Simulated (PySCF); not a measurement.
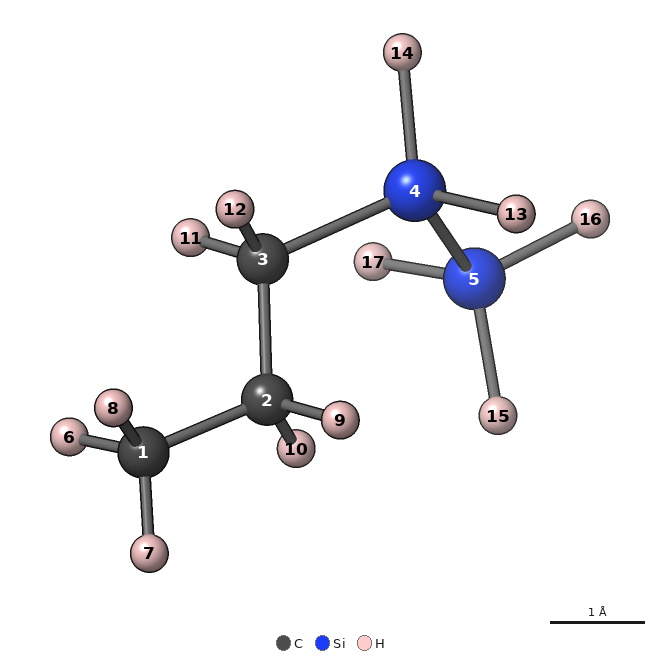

Numbered structure. The computed structure is the end point of a PBE0-D3(BJ)/def2-SVP optimisation. No frequency run is at hand to confirm it as a minimum.

> Describe the coordination of atom 2.

C2 has 4 neighbours (C1 at 1.52, C3 at 1.53, H9 at 1.10, H10 at 1.10 Å); the arrangement is tetrahedral.

> Describe the coordination of atom 5.

Si5 has 4 neighbours (Si4 at 2.35, H15 at 1.50, H16 at 1.50, H17 at 1.50 Å); the arrangement is tetrahedral.

> What is the geometry at Si4?

Si4 has 4 neighbours (C3 at 1.89, Si5 at 2.35, H13 at 1.50, H14 at 1.50 Å); the arrangement is tetrahedral.

> What is the geometry at C1?

C1 has 4 neighbours (C2 at 1.52, H6 at 1.10, H7 at 1.10, H8 at 1.10 Å); the arrangement is tetrahedral.

> What is the dihedral angle C1–C2–C3–Si4?

180° in size, that is anti.

Cost: the PBE0-D3(BJ)/def2-SVP geometry optimisation behind this (17 atoms in its input) needed 79 s (wall time) on one thread of Arm Neoverse N1, with a peak memory of 0.58 GiB. The host was shared, so the time is rough.
